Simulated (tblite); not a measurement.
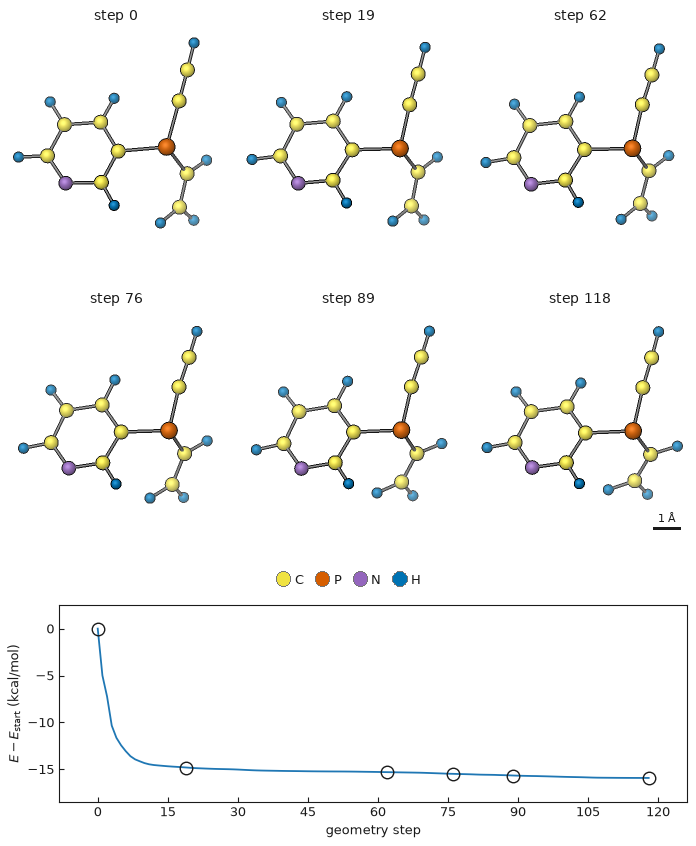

Frames of a relaxation of C9H8NP, marked on the history of the run. The picture is a ball-and-stick view, seen face on.

All numbers below come from tblite, GFN2-xTB geometry optimisation, gas phase. 

Question: Describe the path.

Answer: Over 118 geometry steps the energy falls by 15.9 kcal/mol. The largest move after the best rigid fit is that of an H atom, 1.02 Å. Largest moves by element: H 1.02 Å, C 0.54 Å, P 0.34 Å, N 0.19 Å. Near-neighbour distances that change, for instance: C–P 1.814 → 1.768 Å, C–N 1.359 → 1.319 Å, C–H 1.104 → 1.084 Å, C–C 1.222 → 1.203 Å. Among the angles between lasting bonds that change: C–P–C 108.0° → 96.1°, C–P–C 108.8° → 99.6°, P–C–C 116.5° → 124.4°. Among other motions, torsion angles change about C–P by about 30°. From step 0 to 19: a C atom moves most (0.18 Å), energy −14.8 kcal/mol. From step 19 to 62: an H atom moves most (0.24 Å), energy −0.49 kcal/mol. From step 62 to 76: an H atom moves most (0.34 Å), energy −0.18 kcal/mol. From step 76 to 89: an H atom moves most (0.29 Å), energy −0.18 kcal/mol. From step 89 to 118: H atoms move most (0.25 Å), energy −0.26 kcal/mol.

```
step  E − E(0), kcal/mol
   0                0.00
   1               -4.99
   2               -7.25
   3              -10.34
   4              -11.65
   5              -12.44
   6              -13.07
   7              -13.61
   8              -13.95
   9              -14.15
  10              -14.34
  16              -14.72
  21              -14.88
  27              -14.99
  33              -15.11
  38              -15.17
  44              -15.21
  50              -15.24
  55              -15.26
  61              -15.30
  67              -15.35
  73              -15.44
  78              -15.52
  84              -15.59
  90              -15.69
  95              -15.74
 101              -15.82
 107              -15.90
 112              -15.92
 118              -15.93
```

The GFN2-xTB geometry optimisation behind this (19 atoms in its input) took 1.1 s of wall time on one thread of Arm Neoverse V1, with a peak memory of 0.18 GiB. The host was shared with other jobs, which can slow a run.
